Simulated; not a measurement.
# I(V) of Li(110) / 5.25 Å vacuum / Li(110), part 2 of 2

How does Li(110) / 5.25 Å vacuum / Li(110) conduct as the bias rises, and where does the voltage fall?

unnamed code; plane-wave DFT, PBE, PAW files; density and current solved under bias between two reservoirs (Landauer), atoms on ideal sites.

So far. Step 2 (The bias sweep): The biased cycles converged, and the potential of a lead differs from one period to the next by at most 178 meV, more than the few hundredths of an eV wanted.

## 4. The same junction, with changed settings

The run is repeated with changed settings as a check of sensitivity.

This step: plane-wave DFT, PBE, PAW files; density and current solved under bias between two reservoirs (Landauer), atoms on ideal sites; changed: output.current_voltage.kmesh = [7, 7].

Contents of input.yaml:

```yaml
crystal:
  lattice:
    - [1.755, -2.481944802, 0.0]
    - [1.755, 2.481944802, 0.0]
    - [0.0, 0.0, 63.9250064354]
  atoms:
    - { symbol: Li, position: [0.0, 0.0, 0.1095033132] }
    - { symbol: Li, position: [0.5, 0.5, 0.1483291959] }
    - { symbol: Li, position: [0.0, 0.0, 0.1871550786] }
    - { symbol: Li, position: [0.5, 0.5, 0.2259809613] }
    - { symbol: Li, position: [0.0, 0.0, 0.264806844] }
    - { symbol: Li, position: [0.5, 0.5, 0.3036327267] }
    - { symbol: Li, position: [0.0, 0.0, 0.3424586094] }
    - { symbol: Li, position: [0.5, 0.5, 0.3812844921] }
    - { symbol: Li, position: [0.0, 0.0, 0.4201103748] }
    - { symbol: Li, position: [0.5, 0.5, 0.4589362576] }
    - { symbol: Li, position: [0.5, 0.5, 0.5410637424] }
    - { symbol: Li, position: [0.0, 0.0, 0.5798896252] }
    - { symbol: Li, position: [0.5, 0.5, 0.6187155079] }
    - { symbol: Li, position: [0.0, 0.0, 0.6575413906] }
    - { symbol: Li, position: [0.5, 0.5, 0.6963672733] }
    - { symbol: Li, position: [0.0, 0.0, 0.735193156] }
    - { symbol: Li, position: [0.5, 0.5, 0.7740190387] }
    - { symbol: Li, position: [0.0, 0.0, 0.8128449214] }
    - { symbol: Li, position: [0.5, 0.5, 0.8516708041] }
    - { symbol: Li, position: [0.0, 0.0, 0.8904966868] }
kpoints:
  mp_grid: { grid: [7, 7, 1] }
hamiltonian:
  xc: pbe
scf:
  occupations: { method: fermi_dirac, width: 0.1 }
  max_iter: 80
output:
  current_voltage:
    leads: [[4, 6], [14, 16]]
    bias: [0.3, 0.6, 1.0, 1.5, 2.0, 2.5, 3.0]
    kmesh: [7, 7]
    de: 0.036
    electrode_ends: [9, 10]
  write_potential: true
  write_density: true
  volumetric_format: npy
```

Launch:

```console
> dft run input.yaml --threads 8 --pin off --max-ram 14336MiB --backend cpu --events-out ev --progress --plain --runs-dir out
```

Numbers of over 12 decimals in the logs are rounded to 6 here.

What it wrote:

```text
[...]
Crystal: 20 atoms, lattice volume = 556.891 Å³
Basis set: ecut = 420 eV, 10797 PW (Γ)
Bands: 50, of which v1, the nominal top of the filled ones, is band 30 counted from 1 (29 counted from 0)
Symmetry: 8 space group operations
[...]
k-points: 16 of 49
[...]
SCF iter   1: F=—  HF=-4092.898730 eV  |F-HF|=—  |Δ(HF+E_count)|=         —  Δρ=9.07e-4  dr2=3.41e-1  ethr=1.77e-3  ⟨swp⟩=12.8  Hψ=5216  notcnv=0  defer=15
[...]
SCF iter   7: F=-4092.900116 eV  HF=-4092.900116 eV  |F-HF|=9.05e-11  |Δ(HF+E_count)|=   3.35e-8  Δρ=4.34e-7  dr2=2.64e-9  ethr=1.25e-10  ⟨swp⟩=1.8  Hψ=1991  notcnv=0
SCF 1 converged in 7 iterations: F = -4092.900116 eV  dr2 = 2.64e-9
[...]
bias +0 V, iteration  1: dr2 1.35e-2 eV, mean Fermi level -0.0121 eV
bias +0 V, iteration  2: dr2 4.07e-5 eV, mean Fermi level -0.0098 eV
bias +0 V, iteration  3: dr2 1.80e-6 eV, mean Fermi level -0.0093 eV
bias +0 V, iteration  4: dr2 2.92e-7 eV, mean Fermi level -0.0092 eV
bias +0 V, iteration  5: dr2 9.72e-8 eV, mean Fermi level -0.0090 eV
bias +0.3 V, iteration  1: dr2 3.16e1 eV, mean Fermi level -0.0158 eV
bias +0.3 V, iteration  2: dr2 2.22e-1 eV, mean Fermi level -0.0125 eV
bias +0.3 V, iteration  3: dr2 3.11e-2 eV, mean Fermi level -0.0102 eV
bias +0.3 V, iteration  4: dr2 8.65e-4 eV, mean Fermi level -0.0103 eV
bias +0.3 V, iteration  5: dr2 1.02e-5 eV, mean Fermi level -0.0103 eV
bias +0.3 V, iteration  6: dr2 2.73e-7 eV, mean Fermi level -0.0103 eV
bias +0.3 V, iteration  7: dr2 8.70e-8 eV, mean Fermi level -0.0103 eV
bias +0.6 V, iteration  1: dr2 1.35e-2 eV, mean Fermi level -0.0139 eV
bias +0.6 V, iteration  2: dr2 9.88e-5 eV, mean Fermi level -0.0142 eV
bias +0.6 V, iteration  3: dr2 1.52e-5 eV, mean Fermi level -0.0144 eV
bias +0.6 V, iteration  4: dr2 1.68e-6 eV, mean Fermi level -0.0145 eV
bias +0.6 V, iteration  5: dr2 4.02e-8 eV, mean Fermi level -0.0145 eV
bias +1 V, iteration  1: dr2 5.90e-2 eV, mean Fermi level -0.0209 eV
bias +1 V, iteration  2: dr2 1.40e-3 eV, mean Fermi level -0.0215 eV
bias +1 V, iteration  3: dr2 3.74e-4 eV, mean Fermi level -0.0218 eV
bias +1 V, iteration  4: dr2 1.97e-6 eV, mean Fermi level -0.0219 eV
bias +1 V, iteration  5: dr2 2.65e-7 eV, mean Fermi level -0.0219 eV
bias +1 V, iteration  6: dr2 4.94e-8 eV, mean Fermi level -0.0220 eV
bias +1.5 V, iteration  1: dr2 1.79e-1 eV, mean Fermi level -0.0316 eV
bias +1.5 V, iteration  2: dr2 1.79e-2 eV, mean Fermi level -0.0333 eV
bias +1.5 V, iteration  3: dr2 6.74e-4 eV, mean Fermi level -0.0333 eV
bias +1.5 V, iteration  4: dr2 1.23e-4 eV, mean Fermi level -0.0343 eV
bias +1.5 V, iteration  5: dr2 7.09e-6 eV, mean Fermi level -0.0342 eV
bias +1.5 V, iteration  6: dr2 1.17e-6 eV, mean Fermi level -0.0343 eV
bias +1.5 V, iteration  7: dr2 1.10e-7 eV, mean Fermi level -0.0343 eV
bias +1.5 V, iteration  8: dr2 3.76e-9 eV, mean Fermi level -0.0343 eV
bias +2 V, iteration  1: dr2 1.34e-1 eV, mean Fermi level -0.0482 eV
bias +2 V, iteration  2: dr2 3.94e-2 eV, mean Fermi level -0.0504 eV
bias +2 V, iteration  3: dr2 5.10e-3 eV, mean Fermi level -0.0530 eV
bias +2 V, iteration  4: dr2 3.21e-4 eV, mean Fermi level -0.0541 eV
bias +2 V, iteration  5: dr2 1.33e-5 eV, mean Fermi level -0.0545 eV
bias +2 V, iteration  6: dr2 3.83e-6 eV, mean Fermi level -0.0544 eV
bias +2 V, iteration  7: dr2 7.74e-7 eV, mean Fermi level -0.0544 eV
bias +2 V, iteration  8: dr2 1.03e-7 eV, mean Fermi level -0.0544 eV
bias +2 V, iteration  9: dr2 1.08e-8 eV, mean Fermi level -0.0544 eV
[...]
bias +2.5 V, iteration  8: dr2 4.30e-7 eV, mean Fermi level -0.0697 eV
bias +2.5 V, iteration  9: dr2 4.16e-8 eV, mean Fermi level -0.0697 eV
bias +3 V, iteration  1: dr2 1.64e-1 eV, mean Fermi level -0.0797 eV
bias +3 V, iteration  2: dr2 2.12e-2 eV, mean Fermi level -0.0804 eV
bias +3 V, iteration  3: dr2 5.19e-4 eV, mean Fermi level -0.0790 eV
bias +3 V, iteration  4: dr2 7.26e-4 eV, mean Fermi level -0.0802 eV
bias +3 V, iteration  5: dr2 2.46e-4 eV, mean Fermi level -0.0788 eV
bias +3 V, iteration  6: dr2 4.63e-5 eV, mean Fermi level -0.0792 eV
bias +3 V, iteration  7: dr2 5.03e-6 eV, mean Fermi level -0.0791 eV
bias +3 V, iteration  8: dr2 1.51e-6 eV, mean Fermi level -0.0791 eV
bias +3 V, iteration  9: dr2 3.95e-7 eV, mean Fermi level -0.0791 eV
bias +3 V, iteration 10: dr2 3.79e-8 eV, mean Fermi level -0.0791 eV
transmission: 65 of 560 steps passed
transmission: 119 of 560 steps passed
[...]
transmission: 560 of 560 steps passed
[...]
SCF converged after 7 iterations
Free energy (F): -4092.900116 eV
[...]
Internal energy: -4092.576471 eV  (E = F + TS)
E sigma→0 (E₀):  -4092.738294 eV
Entropy (-TS):   -0.323646 eV (-16.182 meV/atom)
Fermi energy:    -0.008101 eV
[...]
--- Band table (eV; the first three rows and the last of 16) ---
  k-point 0: bands = [... 26 lower, -2.8961, -2.8775, -2.5396, -2.5090, -2.1112, -2.0622, -1.6124, -1.5333, ... 16 higher]
  k-point 1: bands = [... 26 lower, -2.6112, -2.5933, -2.2535, -2.2239, -1.8223, -1.7751, -1.3182, -1.2424, ... 16 higher]
  k-point 2: bands = [... 26 lower, -1.7675, -1.7515, -1.4139, -1.3878, -0.9856, -0.9446, -0.4806, -0.4161, ... 16 higher]
  k-point 15: bands = [... 26 lower, 0.4157, 0.4289, 0.8212, 0.8418, 1.3117, 1.3426, 1.8871, 1.9330, ... 16 higher]
--- Current–voltage curve ---
[...]
electrodes : end at 29.34 and 34.59 Å
  density    : 110 bands, filled at a thermal energy of 1.000e-1 eV; current at 300 K
[...]
+0      0.0000e0                   -             0.0000e0        0.0000e0     +0.000            0.00e0           16.5   5
      +0.3     4.5610e-6                   -            4.5615e-6      5.0146e-12     +0.251           3.96e-3           19.8   7
[...]
+1     1.1090e-5                   -            1.1090e-5       3.7681e-9     +0.874           9.07e-3           44.9   6
[...]
+2     6.9472e-6                   -            6.9488e-6      1.1680e-10     +1.851           1.16e-2          112.1   9
[...]
At 0 V the conductance is 1.5471e-5 S, 1.7759e14 S/m².
```

It took 7.1 min on 8 threads of Arm Neoverse N1, shared host; peak memory 3.4 GiB; 48 min of CPU time.

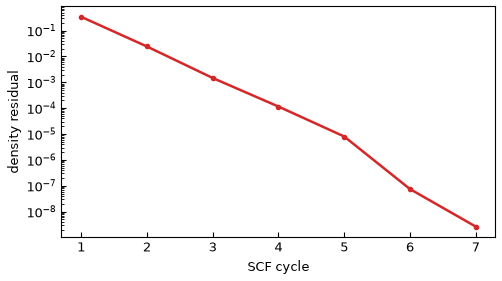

Residual by cycle in this run.

The run finished with changed settings (output.current_voltage.kmesh = [7, 7]); it serves as a test.

Side by side:

| quantity | this run | sound run | difference |
| --- | --- | --- | --- |
| conductance at 0 V (S/m²) | 1.776e14 | 1.775e14 | 7.9e10 |
| conductance at 0 V per cell (G₀) | 0.19968 | 0.19959 | 8.9e-5 |
| current at 0.3 V (A) | 4.561e-6 | 4.572e-6 | -1.1e-8 |
| current at 0.6 V (A) | 8.644e-6 | 8.396e-6 | 2.5e-7 |
| current at 1 V (A) | 1.109e-5 | 1.132e-5 | -2.3e-7 |
| current at 1.5 V (A) | 1.070e-5 | 1.071e-5 | -5.8e-9 |
| current at 2 V (A) | 6.947e-6 | 6.921e-6 | 2.6e-8 |
| current at 2.5 V (A) | 4.222e-6 | 4.264e-6 | -4.1e-8 |
| current at 3 V (A) | 3.056e-6 | 2.971e-6 | 8.5e-8 |
| I/V at the lowest positive bias, per cell (G₀) | 0.19622 | 0.19670 | -4.8e-4 |

## 5. What came out

| Item | Value |
| --- | --- |
| conductance at 0 V | 1.8e14 S/m² |
| current density at 0.3 V | 5.25e13 A/m² |
| current density at 0.6 V | 9.64e13 A/m² |
| current density at 1 V | 1.30e14 A/m² |
| current density at 1.5 V | 1.23e14 A/m² |
| current density at 2 V | 7.94e13 A/m² |
| current density at 2.5 V | 4.89e13 A/m² |
| current density at 3 V | 3.41e13 A/m² |
| voltage drop at 3 V | 2.86 V |

What this shows: The junction passes 3.4e13 A/m² at 3 V and has a conductance of 1.8e14 S/m² at 0 V. With 0.20 G0 per surface cell the junction lies between tunnelling and contact. 95.4 % of the bias falls between the cuts in the two leads at 3 V, the rest at the reservoirs. I/V changes by a factor of 0.065 from 0.3 to 3 V: the curve is sublinear. It stays within a tenth of its first value up to 0.6 V. The current falls over 4 steps, first between 1 and 1.5 V: negative differential conductance. At such a bias the atoms are still frozen at their places and the functional is that of the ground state; both are approximations. The leads' potential fails to repeat by up to 178 meV, more than the few hundredths of an eV wanted. On every other k-point the current differs by up to 3.0 % (at 0.6 V), a sign, though no proof, that the mesh serves.

[Logs are printed without paths, hosts, clocks, repeated set-up lines and the standing remarks that a program may print on its own settings, such as how far it seeks lower states.]

[Hosts, paths, dates, database ids (printed as entryN), source tags and the programs' standing remarks are cut or masked in the printed files.]
